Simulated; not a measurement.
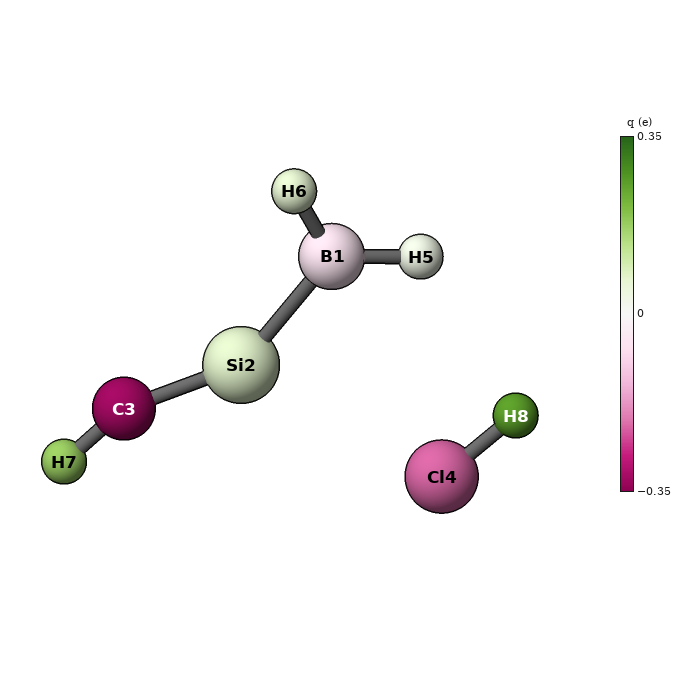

Atoms are coloured by their Mulliken charges. Computed geometry: PBE0-D4/def2-TZVP optimisation. No frequency run is at hand to confirm it as a minimum. Method: RKS PBE0-D4/def2-TZVP.

List the Mulliken charges.

| atom | value (e) |
| --- | --- |
| B1 | −0.05 |
| Si2 | 0.07 |
| C3 | −0.32 |
| Cl4 | −0.22 |
| H5 | 0.03 |
| H6 | 0.06 |
| H7 | 0.17 |
| H8 | 0.26 |

Mulliken values depend strongly on the basis set and can even reverse the polarity of a bond.

The PBE0-D4/def2-TZVP run behind this (8 atoms in its input) needed 48 s of wall time on 2 threads of Arm Neoverse V2. The host was shared with other jobs. The program was a development build.
